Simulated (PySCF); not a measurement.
Input file:

```
{"job": {"kind": "inter", "xc": "PBE0", "basis": "def2-SVP", "disp": "d3bj"}, "charge": 0, "multiplicity": 1, "parts": [{"atoms": "0-8", "charge": 0, "multiplicity": 1}, {"atoms": "9-16", "charge": 0, "multiplicity": 1}]}
C      0.940807     0.713400    -0.000009
C      0.948353    -0.703638     0.000019
C     -0.357857    -1.081091    -0.000022
O     -1.162106    -0.006029     0.000016
C     -0.369197     1.077359    -0.000004
H      1.791823     1.362958    -0.000158
H      1.806059    -1.344502     0.000721
H     -0.825857    -2.045293    -0.000528
H     -0.847045     2.036810     0.000225
C      0.799934     0.909793     5.735135
C      0.800073     1.089175     4.388292
S      0.799948    -0.430665     3.585118
C      0.800031    -1.187686     5.149125
N      0.800013    -0.380617     6.142330
H      0.799951     1.690611     6.473304
H      0.800171     2.002660     3.829697
H      0.800491    -2.255129     5.240148
```

Command:

```sh
OMP_NUM_THREADS=1 python cluster_run.py task.json out
```

Geometry: GFN2-xTB parts, rigid stack.

Theory: PySCF 2.14.0, PBE0-D3(BJ)/def2-SVP, SCF density, gas phase.

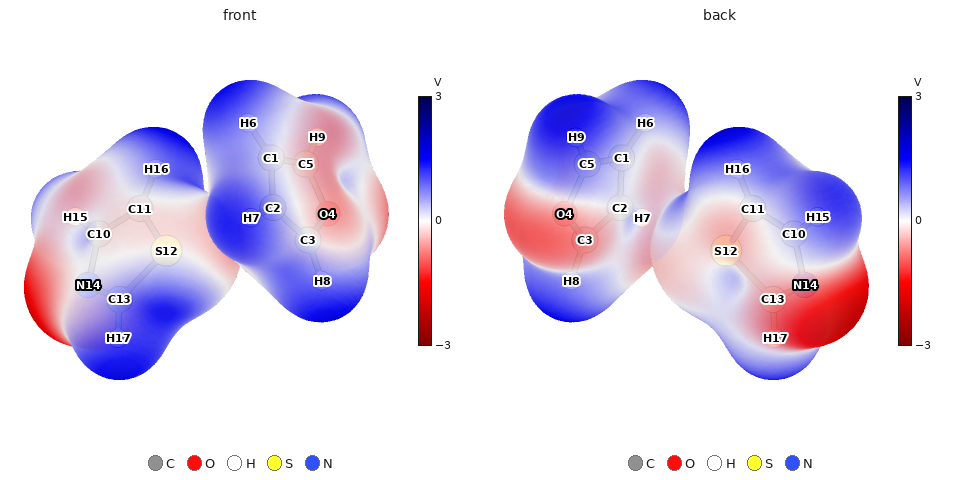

C4H4O···C3H3NS. The molecular electrostatic potential painted on the density surface at 0.004 e/bohr³, seen from the front and from behind; red is negative and blue positive.

Question: Where is the surface potential most negative and most positive?

Answer: The most negative region (about −2.1 V) lies over N14, the most positive (about +1.7 V) over H8, H9, H16 and H17. N14 is a likely acceptor of a hydrogen bond.

Question: What dipole moment does the calculation give?

Answer: Its dipole moment is 1.75 D.

Timing: the PySCF run behind this (17 atoms in its input) took 44 s of wall time on one thread of Intel Xeon 6975P-C, with a peak memory of 0.58 GiB. The host was shared with other jobs, which can slow a run.
